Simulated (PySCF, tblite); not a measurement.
# C₃H₃ClO₂: protonation, NMR shifts, electronic excitations, part 3 of 4

tblite 0.8.0 and PySCF 2.14.0. Atoms count from 0. Earlier steps stand in the parts before.

## Step 17: Protonation: PBE0-D3(BJ)/def2-TZVP

This step combines the energies above: geometries from GFN2-xTB, zero-point and thermal terms from GFN2-xTB.

Job settings and geometry (Å):

```
{"job": {"kind": "pa", "level": {"xc": "PBE0", "basis": "def2-TZVP", "d3": "d3bj"}}, "charge": 0, "multiplicity": 1}
C     -1.325817    -0.044036    -0.609470
C     -0.405284     0.595165     0.102417
Cl    -0.659567     2.167956     0.749424
C      0.938050     0.034757     0.420817
O      1.781399     0.594969     1.064655
O      1.110555    -1.188090    -0.097041
H     -1.122458    -1.027410    -0.994603
H     -2.284593     0.396104    -0.818074
H      1.994837    -1.517427     0.131516
```

Output (the driver's rows laid out field by field):

```text
protonation site by site, PBE0-D3(BJ)/def2-TZVP // GFN2-xTB

row 1
  formula                 C3H4ClO2
  charge                  1
  multiplicity            1
  smiles                  C=C(Cl)C(O)=[OH+]
  kept                    yes
  pieces                  1
  point_group             Cs
  atom                    4
  element                 O
  electronic              836.58
  enthalpy                815.79
  free_energy             782.96
  share_gas               1.0

row 2
  formula                 C3H4ClO2
  charge                  1
  multiplicity            1
  smiles                  O=C(O)CC=[Cl+]
  kept                    no
  pieces                  1
  point_group             C1
  atom                    3
  element                 C
  bonds                   0 1; 0 3; 0 6; 0 7; 1 2; 1 9; 3 4; 3 5; 5 8
  electronic              735.81
  enthalpy                713.66
  free_energy             684.03
  share_gas               4.658e-18

row 3
  formula                 C3H4ClO2
  charge                  1
  multiplicity            1
  smiles                  CC(=[Cl+])C(=O)O
  kept                    yes
  pieces                  1
  point_group             Cs
  atom                    0
  element                 C
  triplet_less_singlet_ev 1.9855
  electronic              734.07
  enthalpy                714.16
  free_energy             685.52
  share_gas               8.497e-18
```

Run time: 1.7 min. Hardware: 1 thread of Intel Xeon Platinum 8259CL at 2.50GHz, shared host.

Energy given off on adding a proton (kJ/mol, gas phase, 298 K for the thermal columns):

| site | product | electronic | enthalpy | free energy |
| --- | --- | --- | --- | --- |
| O4 | C=C(Cl)C(O)=[OH+] | 836.6 | 815.8 | 783.0 |
| C3 | O=C(O)CC=[Cl+] (rearranged) | 735.8 | 713.7 | 684.0 |
| C0 | CC(=[Cl+])C(=O)O | 734.1 | 714.2 | 685.5 |

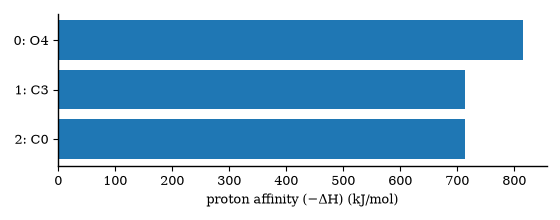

Energy given off on adding a proton, as enthalpies.

## Step 18: NMR shifts: GIAO PBE0/pcSseg-1

Settings changed since step 17:

```diff
@@ -1,2 +1,2 @@
-{"job": {"kind": "pa", "level": {"xc": "PBE0", "basis": "def2-TZVP", "d3": "d3bj"}}, "charge": 0, "multiplicity": 1}
+{"job": {"kind": "nmr", "xc": "PBE0", "basis": "pcSseg-1", "pop": false}, "charge": 0, "multiplicity": 1}
 C     -1.325817    -0.044036    -0.609470
```

Level: GIAO PBE0/pcSseg-1 NMR shielding, non-relativistic, gas phase.

Standard output:

```text
coarse grid: 8920 points
cycle   1  E = -726.0532486387  dE =  1.095e+00  |g| = 9.289e-01  |ddm| = 2.929e+00
cycle   2  E = -725.6581487993  dE =  3.951e-01  |g| = 1.727e+00  |ddm| = 2.151e+00
cycle   3  E = -726.2013388007  dE = -5.432e-01  |g| = 2.792e-01  |ddm| = 1.616e+00
cycle   4  E = -726.2144375247  dE = -1.310e-02  |g| = 9.167e-02  |ddm| = 2.361e-01
cycle   5  E = -726.2157864088  dE = -1.349e-03  |g| = 2.483e-02  |ddm| = 7.355e-02
cycle   6  E = -726.2159161373  dE = -1.297e-04  |g| = 9.713e-03  |ddm| = 2.909e-02
cycle   7  E = -726.2159375839  dE = -2.145e-05  |g| = 1.928e-03  |ddm| = 8.467e-03
cycle   8  E = -726.2159382704  dE = -6.865e-07  |g| = 6.313e-04  |ddm| = 1.727e-03
final grid: 83904 points
cycle   9  E = -726.2710106225  dE = -1.445e-05  |g| = 1.094e-02  |ddm| = 1.772e-02
cycle  10  E = -726.2709668097  dE =  4.381e-05  |g| = 1.867e-02  |ddm| = 2.175e-02
cycle  11  E = -726.2710316340  dE = -6.482e-05  |g| = 2.612e-03  |ddm| = 1.530e-02
cycle  12  E = -726.2710328126  dE = -1.179e-06  |g| = 5.397e-04  |ddm| = 1.936e-03
cycle  13  E = -726.2710328589  dE = -4.631e-08  |g| = 7.161e-05  |ddm| = 3.884e-04
cycle  14  E = -726.2710328598  dE = -8.984e-10  |g| = 3.664e-05  |ddm| = 8.696e-05
cycle  15  E = -726.2710328601  dE = -3.091e-10  |g| = 1.042e-05  |ddm| = 3.736e-05
converged SCF energy = -726.2710328601

GIAO shielding tensors (ppm)
atom      isotropic    diamagn.    paramagn.     s11        s22        s33       span
  0 C       51.899     252.303    -200.405    -65.283     64.380    156.600    221.883
  1 C       42.296     255.749    -213.453    -56.613     80.015    103.487    160.099
  2 Cl     716.050    1145.725    -429.675    507.091    672.206    968.853    461.761
  3 C       21.370     246.193    -224.823    -81.394     71.478     74.027    155.421
  4 O     -106.816     399.073    -505.890   -350.695   -254.052    284.298    634.993
  5 O      142.053     393.229    -251.175     -7.317    170.245    263.230    270.547
  6 H       24.794      30.025      -5.231     21.981     23.177     29.222      7.241
  7 H       25.241      28.696      -3.454     21.871     23.725     30.127      8.256
  8 H       25.498      30.145      -4.646     20.359     22.125     34.012     13.653
```

Wall time 14 s (1 thread of Intel Xeon Platinum 8259CL at 2.50GHz, shared host).

The references, computed at this level on geometries of the same kind, shield at (ppm): 1H TMS 31.72, 13C TMS 186.9, 17O H2O 336.1, 35Cl HCl 950. Their shielding less the atom's gives the shift. The references are single molecules in the gas phase, so shifts against H2O, NH3, PH3, H3PO4 or CFCl3 are not on the usual liquid scales and can be off by tens of ppm.

| atoms | environment | σ (ppm) | δ (ppm) | δ scaled to CDCl3 |
| --- | --- | --- | --- | --- |
| C3 | carboxylic acid carbon | 21.4 | 165.6 | 159.7 |
| C1 | α carbon of a C=C–C=O unit | 42.3 | 144.6 | 139.2 |
| C0 | β carbon of a C=C–C=O unit | 51.9 | 135.0 | 129.9 |
| H6 | hydrogen on a β carbon of a C=C–C=O unit | 24.79 | 6.92 | 6.63 |
| H7 | hydrogen on a β carbon of a C=C–C=O unit | 25.24 | 6.48 | 6.21 |
| H8 | hydrogen on an acid hydroxyl oxygen | 25.50 | 6.22 | – |
| Cl2 | chlorine bonded to C | 716 | 234 | – |
| O4 | carbonyl oxygen | -106.8 | 442.9 | – |
| O5 | acid hydroxyl oxygen | 142.1 | 194.0 | – |

The scaled column applies a straight-line fit of computed shieldings to shifts measured in CDCl3, with any fitted terms for Cl, Br or S neighbours (root-mean-square error 0.16 ppm for H, 1.9 ppm for C).

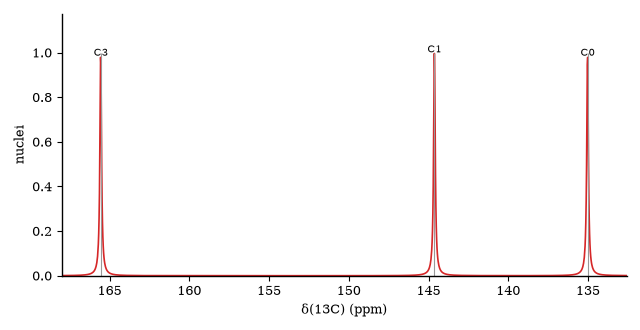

13C lines at the computed shifts, without couplings. Lines are broadened to a width of 0.12 ppm (Lorentzian).

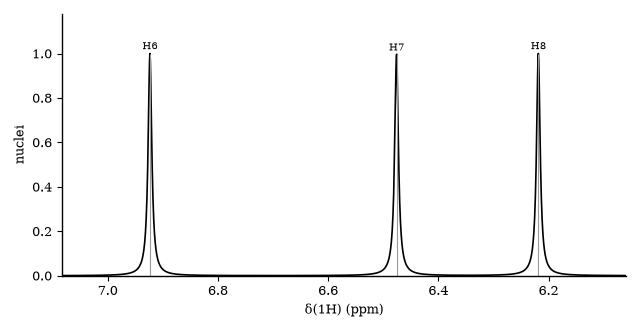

1H lines at the computed shifts, without couplings. Lines are broadened to a width of 0.01 ppm (Lorentzian).

## Step 19: Electronic excitations: TDDFT B3LYP/def2-SVPD

Settings changed since step 18:

```diff
@@ -1,2 +1,2 @@
-{"job": {"kind": "nmr", "xc": "PBE0", "basis": "pcSseg-1", "pop": false}, "charge": 0, "multiplicity": 1}
+{"job": {"kind": "uv", "xc": "B3LYP", "basis": "def2-SVPD", "nstates": 6, "ntriplets": 0}, "charge": 0, "multiplicity": 1}
 C     -1.325817    -0.044036    -0.609470
```

Method: TDDFT B3LYP/def2-SVPD, vertical, gas phase, core orbitals frozen in the response.

Standard output:

```text
coarse grid: 8920 points
cycle   1  E = -726.1796770593  dE =  1.034e+00  |g| = 9.513e-01  |ddm| = 5.420e+00
cycle   2  E = -725.6526067094  dE =  5.271e-01  |g| = 1.897e+00  |ddm| = 3.556e+00
cycle   3  E = -726.3351926654  dE = -6.826e-01  |g| = 3.236e-01  |ddm| = 2.732e+00
cycle   4  E = -726.3539017237  dE = -1.871e-02  |g| = 1.059e-01  |ddm| = 4.188e-01
cycle   5  E = -726.3558019090  dE = -1.900e-03  |g| = 3.060e-02  |ddm| = 1.553e-01
cycle   6  E = -726.3560134157  dE = -2.115e-04  |g| = 1.149e-02  |ddm| = 9.452e-02
cycle   7  E = -726.3560451345  dE = -3.172e-05  |g| = 2.171e-03  |ddm| = 2.168e-02
cycle   8  E = -726.3560460449  dE = -9.104e-07  |g| = 8.497e-04  |ddm| = 3.869e-03
final grid: 83904 points
cycle   9  E = -726.4597569973  dE = -2.085e-05  |g| = 5.315e-03  |ddm| = 7.953e-02
cycle  10  E = -726.4597417123  dE =  1.528e-05  |g| = 9.703e-03  |ddm| = 2.156e-02
cycle  11  E = -726.4597633087  dE = -2.160e-05  |g| = 1.651e-03  |ddm| = 1.392e-02
cycle  12  E = -726.4597638477  dE = -5.391e-07  |g| = 2.312e-04  |ddm| = 1.983e-03
cycle  13  E = -726.4597638599  dE = -1.217e-08  |g| = 7.849e-05  |ddm| = 5.711e-04
cycle  14  E = -726.4597638610  dE = -1.074e-09  |g| = 3.095e-05  |ddm| = 1.538e-04
cycle  15  E = -726.4597638612  dE = -2.058e-10  |g| = 8.206e-06  |ddm| = 6.922e-05
converged SCF energy = -726.4597638612

Static polarisability (au): isotropic 58.585, principal 38.242 64.411 73.103

Singlet excitations
state   eV       nm        f      main configurations
  1   4.7549    260.8   0.00002   H-1->L 0.97
  2   5.3349    232.4   0.12917   H->L 0.94
  3   5.6410    219.8   0.00028   H-2->L 0.99
  4   6.7471    183.8   0.08773   H-3->L 0.83, H-1->L+1 0.12
  5   6.8267    181.6   0.00030   H->L+1 0.53, H->L+2 0.41
  6   7.0457    176.0   0.00000   H->L+2 0.55, H->L+1 0.44
```

Run time: 19 s. Hardware: 1 thread of Intel Xeon Platinum 8259CL at 2.50GHz, shared host.

Frontier orbitals and where they lie:

| orbital | eV | atoms |
| --- | --- | --- |
| HOMO−3 | -9.51 | O4 44 %, O5 36 %, C3 12 % |
| HOMO−2 | -8.96 | Cl2 76 %, C1 10 %, C3 4 % |
| HOMO−1 | -8.37 | O4 67 %, O5 11 %, C3 7 % |
| HOMO | -7.82 | Cl2 39 %, C0 27 %, C1 24 % |
| LUMO | -2.17 | C0 28 %, C1 20 %, C3 17 % |
| LUMO+1 | -0.10 | O5 35 %, H8 21 %, C3 14 % |
| LUMO+2 | 0.34 | Cl2 54 %, C1 20 %, C0 9 % |

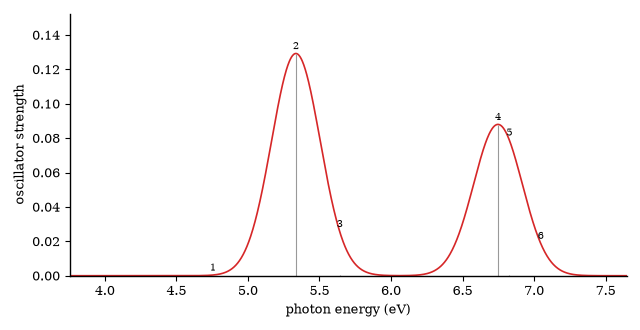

Absorption spectrum from the 6 singlet states computed; above the last one it falls off for lack of states. Lines are broadened to a width of 0.40 eV (Gaussian).

Ground-state properties from the same run:

| property | computed |
| --- | --- |
| dipole moment (D) | 3.01 |
| polarisability (Å³) | 8.68 |
| HOMO–LUMO gap (eV) | 5.65 |
| −ε(HOMO) (eV) | 7.82 |

## Step 20: NMR shifts (C₃H₄ClO₂+, C=C(Cl)C(O)=[OH+], multiplicity 1): GIAO PBE0/pcSseg-1

Job settings and geometry (Å):

```
{"job": {"kind": "nmr", "xc": "PBE0", "basis": "pcSseg-1", "pop": false}, "charge": 1, "multiplicity": 1}
C     -1.277977     0.006455    -0.572552
C     -0.297986     0.570749     0.144027
Cl    -0.414195     2.150832     0.875667
C      0.983227    -0.091948     0.390332
O      1.888509     0.464024     1.097650
O      1.192416    -1.241890    -0.111331
H     -1.155956    -0.975380    -1.002409
H     -2.216790     0.508749    -0.742507
H      2.069973    -1.633819     0.088993
H      1.626571     1.355800     1.438683
```

Level: GIAO PBE0/pcSseg-1 NMR shielding, non-relativistic, gas phase.

Standard output:

```text
coarse grid: 9536 points
cycle   1  E = -726.4002861311  dE =  1.448e+00  |g| = 7.976e-01  |ddm| = 2.968e+00
cycle   2  E = -726.2051345195  dE =  1.952e-01  |g| = 1.304e+00  |ddm| = 1.551e+00
cycle   3  E = -726.5270096936  dE = -3.219e-01  |g| = 7.958e-02  |ddm| = 9.413e-01
cycle   4  E = -726.5278348405  dE = -8.251e-04  |g| = 5.389e-02  |ddm| = 9.935e-02
cycle   5  E = -726.5284994534  dE = -6.646e-04  |g| = 1.203e-02  |ddm| = 4.855e-02
cycle   6  E = -726.5285276420  dE = -2.819e-05  |g| = 4.387e-03  |ddm| = 1.340e-02
cycle   7  E = -726.5285321237  dE = -4.482e-06  |g| = 1.202e-03  |ddm| = 4.637e-03
final grid: 89280 points
cycle   8  E = -726.5815889285  dE = -1.861e-05  |g| = 1.018e-02  |ddm| = 1.844e-02
cycle   9  E = -726.5815599867  dE =  2.894e-05  |g| = 1.565e-02  |ddm| = 1.851e-02
cycle  10  E = -726.5816088862  dE = -4.890e-05  |g| = 1.024e-03  |ddm| = 1.189e-02
cycle  11  E = -726.5816090219  dE = -1.358e-07  |g| = 4.827e-04  |ddm| = 9.953e-04
cycle  12  E = -726.5816090622  dE = -4.027e-08  |g| = 7.729e-05  |ddm| = 3.070e-04
cycle  13  E = -726.5816090634  dE = -1.187e-09  |g| = 1.607e-05  |ddm| = 7.545e-05
cycle  14  E = -726.5816090634  dE = -3.524e-11  |g| = 1.055e-05  |ddm| = 2.127e-05
converged SCF energy = -726.5816090634

GIAO shielding tensors (ppm)
atom      isotropic    diamagn.    paramagn.     s11        s22        s33       span
  0 C       18.920     251.065    -232.145   -103.812     -5.116    165.688    269.500
  1 C       52.348     258.475    -206.128    -35.342     87.099    105.286    140.628
  2 Cl     701.915    1145.825    -443.910    480.993    654.937    969.815    488.822
  3 C        4.005     250.320    -246.315    -51.860    -25.883     89.758    141.617
  4 O       96.453     388.008    -291.555    -70.233    115.045    244.548    314.782
  5 O      137.172     391.604    -254.432     -2.917    150.982    263.450    266.367
  6 H       23.048      28.608      -5.560     18.977     22.204     27.964      8.987
  7 H       23.329      27.068      -3.739     19.354     22.080     28.555      9.201
  8 H       22.404      26.489      -4.085     16.958     19.253     31.001     14.043
  9 H       20.335      29.233      -8.898     11.876     22.925     26.205     14.329
```

Run time: 13 s. Hardware: 1 thread of Intel Xeon Platinum 8259CL at 2.50GHz, shared host.

The references, computed at this level on geometries of the same kind, shield at (ppm): 1H TMS 31.72, 13C TMS 186.9, 17O H2O 336.1, 35Cl HCl 950. Their shielding less the atom's gives the shift. The references are single molecules in the gas phase, so shifts against H2O, NH3, PH3, H3PO4 or CFCl3 are not on the usual liquid scales and can be off by tens of ppm.

| atoms | environment | σ (ppm) | δ (ppm) |
| --- | --- | --- | --- |
| C3 | carbon bonded to C, 2 O | 4.0 | 182.9 |
| C0 | carbon bonded to C, 2 H | 18.9 | 168.0 |
| C1 | carbon bonded to 2 C, Cl | 52.3 | 134.6 |
| H9 | hydrogen on an oxygen bonded to C | 20.34 | 11.38 |
| H8 | hydrogen on an oxygen bonded to C | 22.40 | 9.31 |
| H6 | hydrogen on a carbon bonded to C | 23.05 | 8.67 |
| H7 | hydrogen on a carbon bonded to C | 23.33 | 8.39 |
| Cl2 | chlorine bonded to C | 702 | 248 |
| O4 | oxygen bonded to C, H | 96.5 | 239.6 |
| O5 | oxygen bonded to C, H | 137.2 | 198.9 |

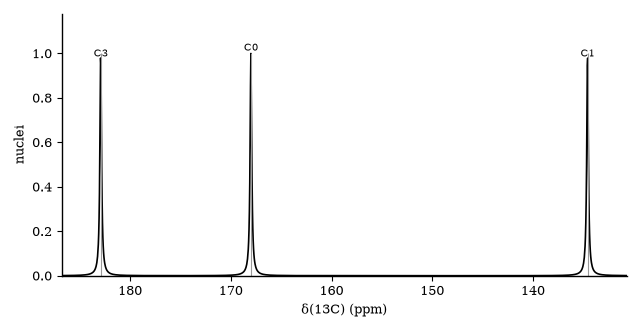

13C lines at the computed shifts, without couplings. Lines are broadened to a width of 0.19 ppm (Lorentzian).

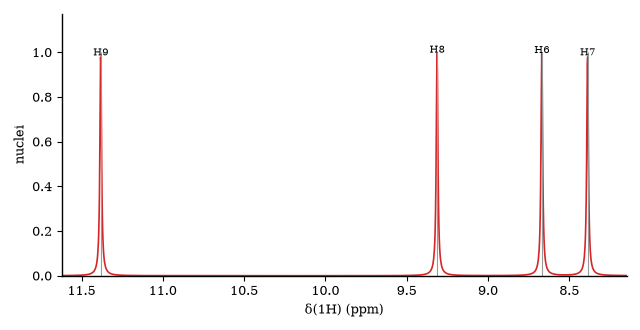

1H lines at the computed shifts, without couplings. Lines are broadened to a width of 0.01 ppm (Lorentzian).

## Step 21: Electronic excitations (C₃H₄ClO₂+, C=C(Cl)C(O)=[OH+], multiplicity 1): TDDFT B3LYP/def2-SVPD

Settings changed since step 20:

```diff
@@ -1,2 +1,2 @@
-{"job": {"kind": "nmr", "xc": "PBE0", "basis": "pcSseg-1", "pop": false}, "charge": 1, "multiplicity": 1}
+{"job": {"kind": "uv", "xc": "B3LYP", "basis": "def2-SVPD", "nstates": 6, "ntriplets": 0}, "charge": 1, "multiplicity": 1}
 C     -1.277977     0.006455    -0.572552
```

Level: TDDFT B3LYP/def2-SVPD, vertical, gas phase, core orbitals frozen in the response.

Standard output:

```text
coarse grid: 9536 points
cycle   1  E = -726.5371443722  dE =  1.372e+00  |g| = 8.177e-01  |ddm| = 5.359e+00
cycle   2  E = -726.2746529467  dE =  2.625e-01  |g| = 1.428e+00  |ddm| = 3.958e+00
cycle   3  E = -726.6718708728  dE = -3.972e-01  |g| = 8.942e-02  |ddm| = 2.635e+00
cycle   4  E = -726.6729215559  dE = -1.051e-03  |g| = 6.166e-02  |ddm| = 2.491e-01
cycle   5  E = -726.6738175653  dE = -8.960e-04  |g| = 1.395e-02  |ddm| = 1.438e-01
cycle   6  E = -726.6738583133  dE = -4.075e-05  |g| = 5.414e-03  |ddm| = 3.555e-02
cycle   7  E = -726.6738658252  dE = -7.512e-06  |g| = 1.309e-03  |ddm| = 1.059e-02
final grid: 89280 points
cycle   8  E = -726.7752754638  dE = -2.569e-05  |g| = 5.116e-03  |ddm| = 8.332e-02
cycle   9  E = -726.7752643320  dE =  1.113e-05  |g| = 8.178e-03  |ddm| = 2.490e-02
cycle  10  E = -726.7752821525  dE = -1.782e-05  |g| = 9.868e-04  |ddm| = 1.478e-02
cycle  11  E = -726.7752823516  dE = -1.990e-07  |g| = 2.606e-04  |ddm| = 1.796e-03
cycle  12  E = -726.7752823656  dE = -1.409e-08  |g| = 9.101e-05  |ddm| = 6.624e-04
cycle  13  E = -726.7752823672  dE = -1.541e-09  |g| = 3.023e-05  |ddm| = 1.468e-04
cycle  14  E = -726.7752823674  dE = -1.958e-10  |g| = 6.336e-06  |ddm| = 6.070e-05
converged SCF energy = -726.7752823674

Static polarisability (au): isotropic 55.472, principal 34.042 62.825 69.550

Singlet excitations
state   eV       nm        f      main configurations
  1   4.3751    283.4   0.08694   H->L 0.96
  2   4.9899    248.5   0.00002   H-1->L 1.00
  3   6.6777    185.7   0.17618   H-2->L 0.91
  4   6.7492    183.7   0.00095   H->L+1 0.60, H-3->L 0.28
  5   6.7917    182.6   0.00113   H-3->L 0.71, H->L+1 0.24
  6   7.4633    166.1   0.00091   H->L+2 0.61, H->L+3 0.26, H->L+1 0.12
```

It took 20 s on 1 thread of Intel Xeon Platinum 8259CL at 2.50GHz, shared host; peak memory 0.81 GiB.

The orbitals next to the gap, with their largest atomic shares:

| orbital | eV | atoms |
| --- | --- | --- |
| HOMO−3 | -16.49 | C0 28 %, Cl2 21 %, H7 12 % |
| HOMO−2 | -15.72 | Cl2 43 %, C1 30 %, C0 12 % |
| HOMO−1 | -14.42 | Cl2 79 %, C1 7 % |
| HOMO | -13.11 | Cl2 46 %, C1 23 %, C0 21 % |
| LUMO | -8.36 | C3 28 %, C0 27 %, O4 14 % |
| LUMO+1 | -5.11 | Cl2 31 %, O5 18 %, C1 15 % |
| LUMO+2 | -4.66 | Cl2 22 %, C1 19 %, C3 15 % |

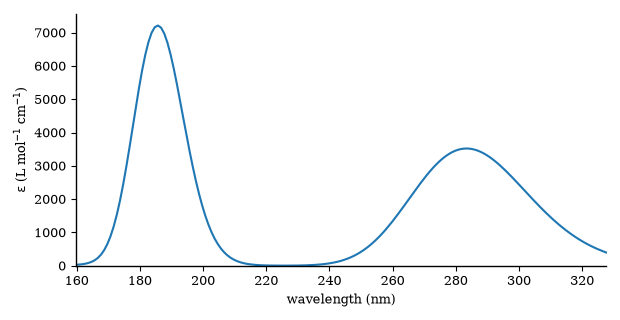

Absorption spectrum: each of the 6 states is a Gaussian band of 0.4 eV half-width at 1/e. Beyond the last state computed it falls off for lack of states.

Further results of this job:

| property | computed |
| --- | --- |
| polarisability (Å³) | 8.22 |
| HOMO–LUMO gap (eV) | 4.75 |
| −ε(HOMO) (eV) | 13.11 |

[end of part 3 of 4]
